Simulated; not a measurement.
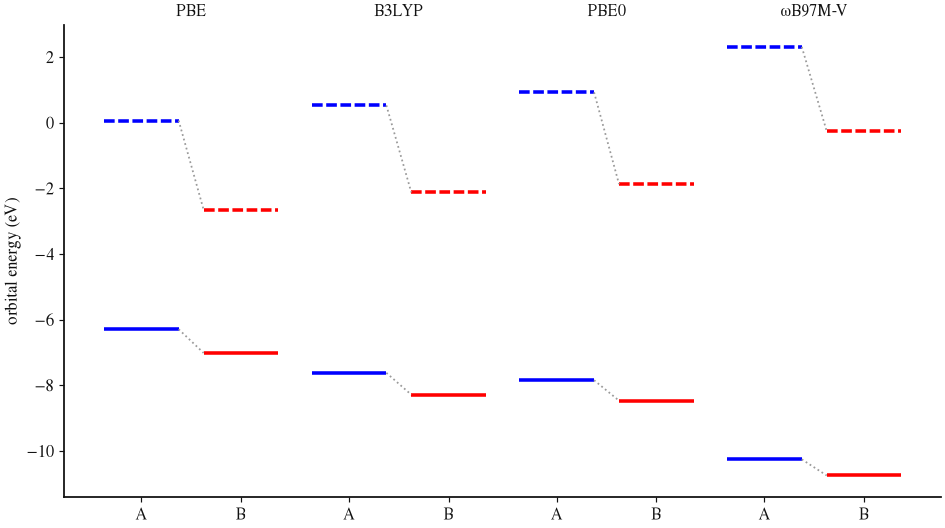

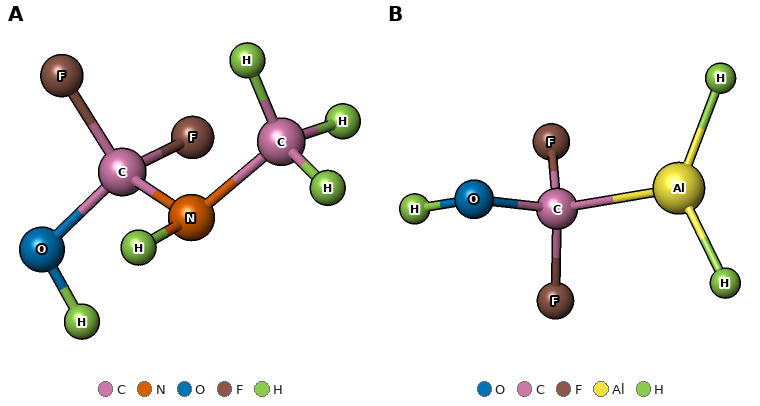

One change: A, C₂H₅F₂NO (SMILES CNC(O)(F)F), becomes B, CH₃AlF₂O (SMILES O[C](F)(F)[AlH2]). CH₄N (bound through N) on C is replaced by AlH₂. HOMO (solid) and LUMO (dashed) computed in def2-TZVPP at PBE0-D4/def2-TZVP geometries, both minima by their frequencies, gas phase. Empty levels above zero depend strongly on the basis.

> What does the change do to HOMO and LUMO?

PBE: the HOMO falls by 0.72 eV, the LUMO falls by 2.72 eV, and the separation goes from 6.36 to 4.36 eV. B3LYP: the HOMO falls by 0.67 eV, the LUMO falls by 2.65 eV, and the separation goes from 8.15 to 6.16 eV. PBE0: the HOMO falls by 0.62 eV, the LUMO falls by 2.80 eV, and the separation goes from 8.77 to 6.60 eV. ωB97M-V: the HOMO falls by 0.49 eV, the LUMO falls by 2.57 eV, and the separation goes from 12.57 to 10.49 eV.

> Do the functionals agree on the effect?

They agree on the direction for both levels; the HOMO shift lies between −0.72 and −0.49 eV and the LUMO shift between −2.80 and −2.57 eV, while the separations themselves differ by up to 6.2 eV between functionals.

Note: one conformer of each flexible molecule.
